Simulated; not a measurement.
SnPH₇O₄: molecular dynamics (part 1 of 3)

- system: SnPH₇O₄
- method: RKS PBE0-D4/def2-SVP

It belongs to a series of runs on one base structure; here: dynamics from the highest image of the converged band. Figures and captions count atoms from 1; the log counts them from 0 in places.

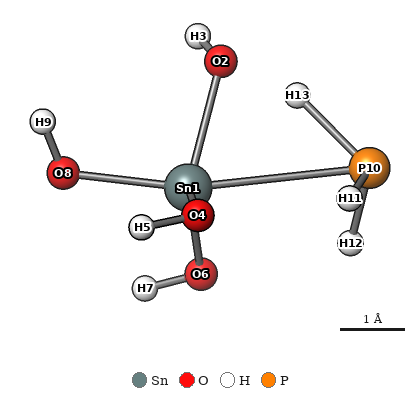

**Figure 1.** The input geometry (ball-and-stick view, seen at a tilt; atoms are numbered from 1 in the order of the input). Sticks mark near contacts. Bond lengths as drawn: H–O 0.96 to 0.97 Å, H–P 1.42 to 1.66 Å, O–Sn 1.98 to 2.10 Å and P–Sn 2.87 Å.

## Results in brief

```json
{"quantity": "outcome", "value": "finished"}
{"quantity": "mean temperature over the second half", "value": "653 K"}
{"quantity": "trajectory", "value": "200 steps, 100 fs"}
{"quantity": "ensemble", "value": "nve"}
{"quantity": "temperature in the input", "value": "100.0 K"}
{"quantity": "time step", "value": "0.5 fs"}
{"quantity": "potential energy (last step)", "value": "−23401.9426 eV"}
{"quantity": "mean-field energy (last step)", "value": "−23401.6924 eV"}
{"quantity": "largest force (length of the vector) (last step)", "value": "2.812 eV/Å"}
{"quantity": "hardware", "value": "4 threads of Arm Neoverse V2, 24 GiB of memory available, shared host"}
{"quantity": "wall time", "value": "8.1 min (CPU time 31 min)"}
{"quantity": "peak memory", "value": "0.4 GiB"}
```

So short a trajectory is not equilibrated.

## Input file
```yaml
crystal:
  periodic: [false, false, false]
  atoms:
    - { symbol: Sn, position_ang: [0.22318, 0.21151, 0.129147] }
    - { symbol: O, position_ang: [-0.064791, 0.032169, 2.205902] }
    - { symbol: H, position_ang: [-0.971072, -0.005452, 2.548893] }
    - { symbol: O, position_ang: [1.981339, -0.448174, -0.501883] }
    - { symbol: H, position_ang: [1.833527, -1.220389, -1.065485] }
    - { symbol: O, position_ang: [-0.788938, 1.623263, -0.815899] }
    - { symbol: H, position_ang: [-1.503513, 1.198327, -1.31138] }
    - { symbol: O, position_ang: [-0.981231, -1.284289, -0.384193] }
    - { symbol: H, position_ang: [-0.854005, -2.0663, 0.164943] }
    - { symbol: P, position_ang: [1.621475, 2.296861, 1.51289] }
    - { symbol: H, position_ang: [2.61129, 1.606208, 0.759085] }
    - { symbol: H, position_ang: [0.926255, 2.912374, 0.43433] }
    - { symbol: H, position_ang: [0.624884, 1.151193, 2.172251] }
basis:
  gaussian: { orbitals: def2-SVP }
hamiltonian:
  xc: pbe0
  dispersion: d4
md:
  timestep: 0.5
  n_steps: 200
  ensemble: nve
  temperature: 100.0
  initial_velocities: maxwell_boltzmann
  seed: 10588
```

Run as:
```bash
dft run input.yaml --threads 4 --pin off --max-ram 5120MiB --backend cpu --events-out ev --progress --plain --runs-dir out
```

## The program's output
```
Engine: dft, aarch64-unknown-linux-gnu
Functional definition: PBE0
  parameter a = 0.25
  parameter kappa = 0.804
  parameter beta = 0.06672455060314922
  exchange = (1 - a)*pbe_x(kappa = kappa, mu = beta*pi^2/3) + a*exact_x
  correlation = pbe_c(beta = beta)
1488 factors; integrals over basis functions are off by at most 2.8e-4 eV
mean field evaluation 1: about -23385.9064 eV, gradient 9.1e1 eV
mean field evaluation 2: about -23358.7579 eV, gradient 1.5e2 eV
mean field evaluation 4: about -23400.5453 eV, gradient 7.9e0 eV
mean field evaluation 8: about -23400.6673 eV, gradient 2.3e-1 eV
mean field evaluation 16: about -23400.6674 eV, gradient 1.9e-4 eV
mean field -23400.66744147 eV, -859.9586669318 hartree, gradient 1.6e-5 eV, S^2 0.000000; 0 other end points of the search recorded, 0 dependent functions left out
the calculation of the forces begins
reference -23400.66747182 eV, -859.9586680474 hartree; 38, 38 occupied and 97, 97 virtual orbitals, 1488 factors
md step     0: t =     0.00 fs  T =   100.0 K  F+E_penalty+E_count = -23400.95049172 eV  E_kin = 0.142186 eV  conserved = -23400.80830572 eV  (29 SCF iters)
these checks for a lower state are left out or cut short: starts, cluster_reference, orbital_swaps, neighbouring_geometries, increment
1488 factors; integrals over basis functions are off by at most 2.9e-4 eV
mean field -23400.66507989 eV, -859.9585801455 hartree, gradient 5.4e-5 eV, S^2 0.000000; 0 other end points of the search recorded, 0 dependent functions left out
the calculation of the forces begins
reference -23400.66511024 eV, -859.9585812608 hartree; 38, 38 occupied and 97, 97 virtual orbitals, 1488 factors
md step     1: t =     0.50 fs  T =    98.4 K  F+E_penalty+E_count = -23400.94814056 eV  E_kin = 0.139880 eV  conserved = -23400.80826068 eV  (27 SCF iters)
[... from here on the SCF iterations and repeated set-up lines of each step are left out, up to the last step ...]
md step     2: t =     1.00 fs  T =    94.1 K  F+E_penalty+E_count = -23400.94196622 eV  E_kin = 0.133831 eV  conserved = -23400.80813526 eV  (27 SCF iters)
md step     3: t =     1.50 fs  T =    88.6 K  F+E_penalty+E_count = -23400.93393099 eV  E_kin = 0.125950 eV  conserved = -23400.80798104 eV  (27 SCF iters)
md step     4: t =     2.00 fs  T =    83.4 K  F+E_penalty+E_count = -23400.92643567 eV  E_kin = 0.118573 eV  conserved = -23400.80786276 eV  (27 SCF iters)
md step     5: t =     2.50 fs  T =    79.8 K  F+E_penalty+E_count = -23400.92132306 eV  E_kin = 0.113498 eV  conserved = -23400.80782476 eV  (27 SCF iters)
md step     6: t =     3.00 fs  T =    78.3 K  F+E_penalty+E_count = -23400.91919601 eV  E_kin = 0.111328 eV  conserved = -23400.80786849 eV  (28 SCF iters)
md step     7: t =     3.50 fs  T =    78.4 K  F+E_penalty+E_count = -23400.91938720 eV  E_kin = 0.111430 eV  conserved = -23400.80795756 eV  (26 SCF iters)
md step     8: t =     4.00 fs  T =    79.1 K  F+E_penalty+E_count = -23400.92052042 eV  E_kin = 0.112479 eV  conserved = -23400.80804107 eV  (26 SCF iters)
md step     9: t =     4.50 fs  T =    79.6 K  F+E_penalty+E_count = -23400.92129309 eV  E_kin = 0.113211 eV  conserved = -23400.80808161 eV  (26 SCF iters)
md step    10: t =     5.00 fs  T =    79.5 K  F+E_penalty+E_count = -23400.92105907 eV  E_kin = 0.112989 eV  conserved = -23400.80806978 eV  (27 SCF iters)
md step    11: t =     5.50 fs  T =    78.7 K  F+E_penalty+E_count = -23400.91998269 eV  E_kin = 0.111960 eV  conserved = -23400.80802258 eV  (27 SCF iters)
md step    12: t =     6.00 fs  T =    77.9 K  F+E_penalty+E_count = -23400.91877807 eV  E_kin = 0.110807 eV  conserved = -23400.80797145 eV  (27 SCF iters)
md step    13: t =     6.50 fs  T =    77.6 K  F+E_penalty+E_count = -23400.91822146 eV  E_kin = 0.110277 eV  conserved = -23400.80794468 eV  (27 SCF iters)
md step    14: t =     7.00 fs  T =    77.9 K  F+E_penalty+E_count = -23400.91870447 eV  E_kin = 0.110749 eV  conserved = -23400.80795539 eV  (28 SCF iters)
md step    15: t =     7.50 fs  T =    78.8 K  F+E_penalty+E_count = -23400.92005179 eV  E_kin = 0.112061 eV  conserved = -23400.80799043 eV  (27 SCF iters)
md step    16: t =     8.00 fs  T =    80.0 K  F+E_penalty+E_count = -23400.92172346 eV  E_kin = 0.113705 eV  conserved = -23400.80801803 eV  (26 SCF iters)
md step    17: t =     8.50 fs  T =    81.1 K  F+E_penalty+E_count = -23400.92331365 eV  E_kin = 0.115311 eV  conserved = -23400.80800239 eV  (27 SCF iters)
md step    18: t =     9.00 fs  T =    82.4 K  F+E_penalty+E_count = -23400.92510450 eV  E_kin = 0.117180 eV  conserved = -23400.80792407 eV  (28 SCF iters)
md step    19: t =     9.50 fs  T =    84.8 K  F+E_penalty+E_count = -23400.92835891 eV  E_kin = 0.120563 eV  conserved = -23400.80779586 eV  (28 SCF iters)
md step    20: t =    10.00 fs  T =    89.6 K  F+E_penalty+E_count = -23400.93511474 eV  E_kin = 0.127451 eV  conserved = -23400.80766349 eV  (28 SCF iters)
md step    21: t =    10.50 fs  T =    98.4 K  F+E_penalty+E_count = -23400.94747693 eV  E_kin = 0.139889 eV  conserved = -23400.80758793 eV  (30 SCF iters)
md step    22: t =    11.00 fs  T =   111.9 K  F+E_penalty+E_count = -23400.96669404 eV  E_kin = 0.159079 eV  conserved = -23400.80761499 eV  (28 SCF iters)
md step    23: t =    11.50 fs  T =   129.9 K  F+E_penalty+E_count = -23400.99247417 eV  E_kin = 0.184720 eV  conserved = -23400.80775451 eV  (28 SCF iters)
md step    24: t =    12.00 fs  T =   151.1 K  F+E_penalty+E_count = -23401.02286073 eV  E_kin = 0.214878 eV  conserved = -23400.80798303 eV  (27 SCF iters)
md step    25: t =    12.50 fs  T =   173.3 K  F+E_penalty+E_count = -23401.05463386 eV  E_kin = 0.246368 eV  conserved = -23400.80826543 eV  (27 SCF iters)
md step    26: t =    13.00 fs  T =   193.7 K  F+E_penalty+E_count = -23401.08392392 eV  E_kin = 0.275353 eV  conserved = -23400.80857044 eV  (27 SCF iters)
md step    27: t =    13.50 fs  T =   209.5 K  F+E_penalty+E_count = -23401.10679647 eV  E_kin = 0.297937 eV  conserved = -23400.80885952 eV  (26 SCF iters)
md step    28: t =    14.00 fs  T =   218.7 K  F+E_penalty+E_count = -23401.11995108 eV  E_kin = 0.310903 eV  conserved = -23400.80904855 eV  (27 SCF iters)
md step    29: t =    14.50 fs  T =   220.2 K  F+E_penalty+E_count = -23401.12201486 eV  E_kin = 0.313025 eV  conserved = -23400.80898954 eV  (27 SCF iters)
md step    30: t =    15.00 fs  T =   215.9 K  F+E_penalty+E_count = -23401.11559002 eV  E_kin = 0.307044 eV  conserved = -23400.80854572 eV  (28 SCF iters)
md step    31: t =    15.50 fs  T =   211.7 K  F+E_penalty+E_count = -23401.10885496 eV  E_kin = 0.301064 eV  conserved = -23400.80779063 eV  (28 SCF iters)
md step    32: t =    16.00 fs  T =   215.8 K  F+E_penalty+E_count = -23401.11396290 eV  E_kin = 0.306815 eV  conserved = -23400.80714768 eV  (28 SCF iters)
md step    33: t =    16.50 fs  T =   234.5 K  F+E_penalty+E_count = -23401.14064637 eV  E_kin = 0.333495 eV  conserved = -23400.80715118 eV  (27 SCF iters)
md step    34: t =    17.00 fs  T =   267.8 K  F+E_penalty+E_count = -23401.18868769 eV  E_kin = 0.380772 eV  conserved = -23400.80791555 eV  (28 SCF iters)
md step    35: t =    17.50 fs  T =   307.7 K  F+E_penalty+E_count = -23401.24650237 eV  E_kin = 0.437537 eV  conserved = -23400.80896564 eV  (27 SCF iters)
md step    36: t =    18.00 fs  T =   343.4 K  F+E_penalty+E_count = -23401.29802022 eV  E_kin = 0.488331 eV  conserved = -23400.80968896 eV  (27 SCF iters)
md step    37: t =    18.50 fs  T =   367.0 K  F+E_penalty+E_count = -23401.33168499 eV  E_kin = 0.521863 eV  conserved = -23400.80982179 eV  (27 SCF iters, 3 dispersion substeps)
md step    38: t =    19.00 fs  T =   376.4 K  F+E_penalty+E_count = -23401.34468454 eV  E_kin = 0.535197 eV  conserved = -23400.80948721 eV  (27 SCF iters, 3 dispersion substeps)
md step    39: t =    19.50 fs  T =   374.5 K  F+E_penalty+E_count = -23401.34149972 eV  E_kin = 0.532548 eV  conserved = -23400.80895182 eV  (27 SCF iters, 3 dispersion substeps)
md step    40: t =    20.00 fs  T =   366.9 K  F+E_penalty+E_count = -23401.33006198 eV  E_kin = 0.521640 eV  conserved = -23400.80842247 eV  (26 SCF iters, 3 dispersion substeps)
md step    41: t =    20.50 fs  T =   359.1 K  F+E_penalty+E_count = -23401.31854648 eV  E_kin = 0.510554 eV  conserved = -23400.80799202 eV  (27 SCF iters, 3 dispersion substeps)
md step    42: t =    21.00 fs  T =   355.9 K  F+E_penalty+E_count = -23401.31378033 eV  E_kin = 0.506101 eV  conserved = -23400.80767912 eV  (27 SCF iters, 3 dispersion substeps)
md step    43: t =    21.50 fs  T =   361.0 K  F+E_penalty+E_count = -23401.32078783 eV  E_kin = 0.513298 eV  conserved = -23400.80749011 eV  (27 SCF iters, 3 dispersion substeps)
md step    44: t =    22.00 fs  T =   376.4 K  F+E_penalty+E_count = -23401.34259096 eV  E_kin = 0.535131 eV  conserved = -23400.80745950 eV  (29 SCF iters, 3 dispersion substeps)
md step    45: t =    22.50 fs  T =   402.3 K  F+E_penalty+E_count = -23401.37965871 eV  E_kin = 0.572002 eV  conserved = -23400.80765707 eV  (27 SCF iters, 3 dispersion substeps)
md step    46: t =    23.00 fs  T =   436.6 K  F+E_penalty+E_count = -23401.42891050 eV  E_kin = 0.620753 eV  conserved = -23400.80815741 eV  (26 SCF iters, 3 dispersion substeps)
md step    47: t =    23.50 fs  T =   473.9 K  F+E_penalty+E_count = -23401.48276268 eV  E_kin = 0.673796 eV  conserved = -23400.80896643 eV  (26 SCF iters, 3 dispersion substeps)
md step    48: t =    24.00 fs  T =   506.0 K  F+E_penalty+E_count = -23401.52937903 eV  E_kin = 0.719479 eV  conserved = -23400.80990001 eV  (25 SCF iters, 3 dispersion substeps)
md step    49: t =    24.50 fs  T =   524.2 K  F+E_penalty+E_count = -23401.55587673 eV  E_kin = 0.745394 eV  conserved = -23400.81048289 eV  (27 SCF iters, 3 dispersion substeps)
md step    50: t =    25.00 fs  T =   524.3 K  F+E_penalty+E_count = -23401.55563756 eV  E_kin = 0.745547 eV  conserved = -23400.81009070 eV  (27 SCF iters, 3 dispersion substeps)
md step    51: t =    25.50 fs  T =   512.3 K  F+E_penalty+E_count = -23401.53701717 eV  E_kin = 0.728448 eV  conserved = -23400.80856909 eV  (27 SCF iters, 3 dispersion substeps)
md step    52: t =    26.00 fs  T =   504.5 K  F+E_penalty+E_count = -23401.52426787 eV  E_kin = 0.717355 eV  conserved = -23400.80691246 eV  (26 SCF iters, 3 dispersion substeps)
md step    53: t =    26.50 fs  T =   517.3 K  F+E_penalty+E_count = -23401.54220784 eV  E_kin = 0.735530 eV  conserved = -23400.80667786 eV  (27 SCF iters, 3 dispersion substeps)
md step    54: t =    27.00 fs  T =   552.8 K  F+E_penalty+E_count = -23401.59417637 eV  E_kin = 0.786007 eV  conserved = -23400.80816940 eV  (27 SCF iters, 3 dispersion substeps)
md step    55: t =    27.50 fs  T =   596.3 K  F+E_penalty+E_count = -23401.65786599 eV  E_kin = 0.847838 eV  conserved = -23400.81002834 eV  (26 SCF iters, 3 dispersion substeps)
md step    56: t =    28.00 fs  T =   628.4 K  F+E_penalty+E_count = -23401.70440137 eV  E_kin = 0.893488 eV  conserved = -23400.81091313 eV  (26 SCF iters, 3 dispersion substeps)
md step    57: t =    28.50 fs  T =   638.4 K  F+E_penalty+E_count = -23401.71829270 eV  E_kin = 0.907664 eV  conserved = -23400.81062889 eV  (26 SCF iters, 3 dispersion substeps)
md step    58: t =    29.00 fs  T =   627.3 K  F+E_penalty+E_count = -23401.70169204 eV  E_kin = 0.891985 eV  conserved = -23400.80970748 eV  (27 SCF iters, 3 dispersion substeps)
md step    59: t =    29.50 fs  T =   603.9 K  F+E_penalty+E_count = -23401.66737082 eV  E_kin = 0.858686 eV  conserved = -23400.80868518 eV  (26 SCF iters, 3 dispersion substeps)
md step    60: t =    30.00 fs  T =   578.7 K  F+E_penalty+E_count = -23401.63062019 eV  E_kin = 0.822772 eV  conserved = -23400.80784798 eV  (26 SCF iters, 3 dispersion substeps)
md step    61: t =    30.50 fs  T =   560.6 K  F+E_penalty+E_count = -23401.60444278 eV  E_kin = 0.797143 eV  conserved = -23400.80730024 eV  (27 SCF iters, 3 dispersion substeps)
md step    62: t =    31.00 fs  T =   555.9 K  F+E_penalty+E_count = -23401.59750069 eV  E_kin = 0.790415 eV  conserved = -23400.80708549 eV  (27 SCF iters, 3 dispersion substeps)
md step    63: t =    31.50 fs  T =   566.8 K  F+E_penalty+E_count = -23401.61317864 eV  E_kin = 0.805929 eV  conserved = -23400.80725003 eV  (27 SCF iters, 3 dispersion substeps)
md step    64: t =    32.00 fs  T =   591.5 K  F+E_penalty+E_count = -23401.64880508 eV  E_kin = 0.840960 eV  conserved = -23400.80784486 eV  (27 SCF iters, 3 dispersion substeps)
md step    65: t =    32.50 fs  T =   623.2 K  F+E_penalty+E_count = -23401.69502880 eV  E_kin = 0.886163 eV  conserved = -23400.80886562 eV  (27 SCF iters, 3 dispersion substeps)
md step    66: t =    33.00 fs  T =   651.4 K  F+E_penalty+E_count = -23401.73630361 eV  E_kin = 0.926179 eV  conserved = -23400.81012478 eV  (29 SCF iters, 3 dispersion substeps)
md step    67: t =    33.50 fs  T =   663.4 K  F+E_penalty+E_count = -23401.75436653 eV  E_kin = 0.943266 eV  conserved = -23400.81110099 eV  (27 SCF iters, 3 dispersion substeps)
md step    68: t =    34.00 fs  T =   651.0 K  F+E_penalty+E_count = -23401.73662047 eV  E_kin = 0.925637 eV  conserved = -23400.81098373 eV  (27 SCF iters, 3 dispersion substeps)
md step    69: t =    34.50 fs  T =   617.9 K  F+E_penalty+E_count = -23401.68791321 eV  E_kin = 0.878612 eV  conserved = -23400.80930162 eV  (26 SCF iters, 3 dispersion substeps)
md step    70: t =    35.00 fs  T =   583.0 K  F+E_penalty+E_count = -23401.63588294 eV  E_kin = 0.828927 eV  conserved = -23400.80695565 eV  (27 SCF iters, 3 dispersion substeps)
md step    71: t =    35.50 fs  T =   569.8 K  F+E_penalty+E_count = -23401.61621155 eV  E_kin = 0.810198 eV  conserved = -23400.80601390 eV  (26 SCF iters, 3 dispersion substeps)
md step    72: t =    36.00 fs  T =   587.6 K  F+E_penalty+E_count = -23401.64289981 eV  E_kin = 0.835489 eV  conserved = -23400.80741050 eV  (27 SCF iters, 3 dispersion substeps)
md step    73: t =    36.50 fs  T =   622.8 K  F+E_penalty+E_count = -23401.69529466 eV  E_kin = 0.885588 eV  conserved = -23400.80970654 eV  (27 SCF iters, 3 dispersion substeps)
md step    74: t =    37.00 fs  T =   652.0 K  F+E_penalty+E_count = -23401.73808435 eV  E_kin = 0.927057 eV  conserved = -23400.81102765 eV  (27 SCF iters, 3 dispersion substeps)
md step    75: t =    37.50 fs  T =   659.6 K  F+E_penalty+E_count = -23401.74879992 eV  E_kin = 0.937900 eV  conserved = -23400.81089968 eV  (27 SCF iters, 3 dispersion substeps)
md step    76: t =    38.00 fs  T =   644.7 K  F+E_penalty+E_count = -23401.72659177 eV  E_kin = 0.916676 eV  conserved = -23400.80991565 eV  (26 SCF iters, 3 dispersion substeps)
md step    77: t =    38.50 fs  T =   616.1 K  F+E_penalty+E_count = -23401.68473094 eV  E_kin = 0.875968 eV  conserved = -23400.80876256 eV  (27 SCF iters, 3 dispersion substeps)
md step    78: t =    39.00 fs  T =   585.5 K  F+E_penalty+E_count = -23401.64032759 eV  E_kin = 0.832502 eV  conserved = -23400.80782594 eV  (27 SCF iters, 3 dispersion substeps)
md step    79: t =    39.50 fs  T =   563.1 K  F+E_penalty+E_count = -23401.60789021 eV  E_kin = 0.800641 eV  conserved = -23400.80724933 eV  (28 SCF iters, 3 dispersion substeps)
md step    80: t =    40.00 fs  T =   555.2 K  F+E_penalty+E_count = -23401.59655050 eV  E_kin = 0.789473 eV  conserved = -23400.80707733 eV  (28 SCF iters, 3 dispersion substeps)
md step    81: t =    40.50 fs  T =   563.8 K  F+E_penalty+E_count = -23401.60903239 eV  E_kin = 0.801694 eV  conserved = -23400.80733792 eV  (27 SCF iters, 3 dispersion substeps)
md step    82: t =    41.00 fs  T =   585.9 K  F+E_penalty+E_count = -23401.64114367 eV  E_kin = 0.833094 eV  conserved = -23400.80804975 eV  (27 SCF iters, 3 dispersion substeps)
md step    83: t =    41.50 fs  T =   613.6 K  F+E_penalty+E_count = -23401.68168390 eV  E_kin = 0.872524 eV  conserved = -23400.80916023 eV  (28 SCF iters, 3 dispersion substeps)
md step    84: t =    42.00 fs  T =   635.3 K  F+E_penalty+E_count = -23401.71372436 eV  E_kin = 0.903307 eV  conserved = -23400.81041687 eV  (27 SCF iters, 3 dispersion substeps)
md step    85: t =    42.50 fs  T =   638.5 K  F+E_penalty+E_count = -23401.71912541 eV  E_kin = 0.907893 eV  conserved = -23400.81123209 eV  (27 SCF iters, 3 dispersion substeps)
md step    86: t =    43.00 fs  T =   616.9 K  F+E_penalty+E_count = -23401.68788724 eV  E_kin = 0.877097 eV  conserved = -23400.81079053 eV  (27 SCF iters, 3 dispersion substeps)
md step    87: t =    43.50 fs  T =   577.5 K  F+E_penalty+E_count = -23401.62983511 eV  E_kin = 0.821062 eV  conserved = -23400.80877314 eV  (27 SCF iters, 3 dispersion substeps)
md step    88: t =    44.00 fs  T =   542.4 K  F+E_penalty+E_count = -23401.57754116 eV  E_kin = 0.771187 eV  conserved = -23400.80635444 eV  (29 SCF iters, 3 dispersion substeps)
md step    89: t =    44.50 fs  T =   535.9 K  F+E_penalty+E_count = -23401.56764894 eV  E_kin = 0.761958 eV  conserved = -23400.80569096 eV  (28 SCF iters, 3 dispersion substeps)
md step    90: t =    45.00 fs  T =   564.4 K  F+E_penalty+E_count = -23401.60999890 eV  E_kin = 0.802554 eV  conserved = -23400.80744473 eV  (27 SCF iters, 3 dispersion substeps)
md step    91: t =    45.50 fs  T =   610.8 K  F+E_penalty+E_count = -23401.67841760 eV  E_kin = 0.868511 eV  conserved = -23400.80990695 eV  (27 SCF iters, 3 dispersion substeps)
md step    92: t =    46.00 fs  T =   649.5 K  F+E_penalty+E_count = -23401.73466357 eV  E_kin = 0.923447 eV  conserved = -23400.81121660 eV  (27 SCF iters, 3 dispersion substeps)
md step    93: t =    46.50 fs  T =   664.7 K  F+E_penalty+E_count = -23401.75610763 eV  E_kin = 0.945085 eV  conserved = -23400.81102255 eV  (27 SCF iters, 3 dispersion substeps)
md step    94: t =    47.00 fs  T =   656.1 K  F+E_penalty+E_count = -23401.74285885 eV  E_kin = 0.932885 eV  conserved = -23400.80997358 eV  (28 SCF iters, 3 dispersion substeps)
md step    95: t =    47.50 fs  T =   633.4 K  F+E_penalty+E_count = -23401.70930625 eV  E_kin = 0.900546 eV  conserved = -23400.80876057 eV  (27 SCF iters, 3 dispersion substeps)
md step    96: t =    48.00 fs  T =   609.0 K  F+E_penalty+E_count = -23401.67363036 eV  E_kin = 0.865858 eV  conserved = -23400.80777216 eV  (27 SCF iters, 3 dispersion substeps)
md step    97: t =    48.50 fs  T =   593.6 K  F+E_penalty+E_count = -23401.65124480 eV  E_kin = 0.844077 eV  conserved = -23400.80716751 eV  (26 SCF iters, 3 dispersion substeps)
md step    98: t =    49.00 fs  T =   594.1 K  F+E_penalty+E_count = -23401.65176166 eV  E_kin = 0.844748 eV  conserved = -23400.80701322 eV  (27 SCF iters, 3 dispersion substeps)
md step    99: t =    49.50 fs  T =   612.1 K  F+E_penalty+E_count = -23401.67763178 eV  E_kin = 0.870275 eV  conserved = -23400.80735652 eV  (27 SCF iters, 3 dispersion substeps)
```
